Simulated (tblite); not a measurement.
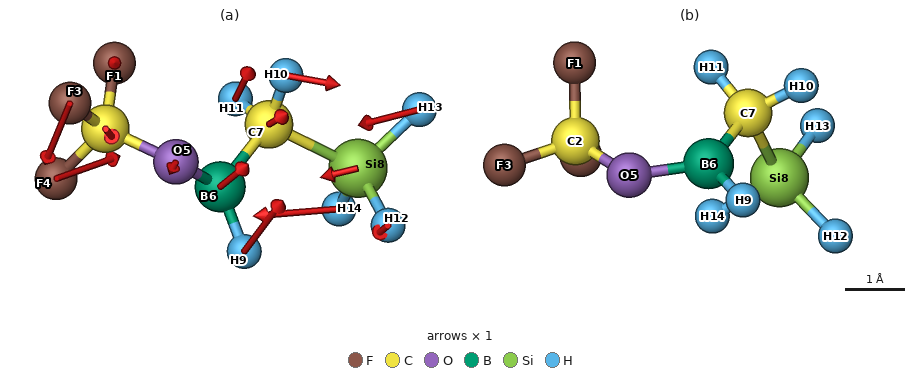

The structure of C$_{2}$H$_{6}$BF$_{3}$OSi before (left) and after (right) a relaxation, at one scale. The red arrows give the displacements, at their true length.

The picture is a ball-and-stick view, seen at a tilt.

All numbers below come from GFN2-xTB geometry optimisation, gas phase in tblite 0.8.0. 

> Summarise the run.

The atom that moves furthest after the best rigid fit is H9 (1.98 Å). Largest moves by element: H 1.98 Å, F 1.83 Å, B 1.07 Å, C 0.71 Å, Si 0.69 Å, O 0.32 Å. Near-neighbour distances that change, for instance: O5–B6 1.461 → 1.380 Å, C7–Si8 1.857 → 1.925 Å, C2–O5 1.365 → 1.307 Å, C2–F3 1.384 → 1.335 Å. Among the angles between lasting bonds that change: C2–O5–B6 114.7° → 125.9°, C7–B6–H9 117.4° → 123.8°, O5–B6–C7 119.3° → 124.7°. Among other motions, groups turn about C7–Si8 by about 25°. Over 174 geometry steps the energy falls by 1.119 eV. The run took 0.9 s on 1 thread of Arm Neoverse V2 (shared host).
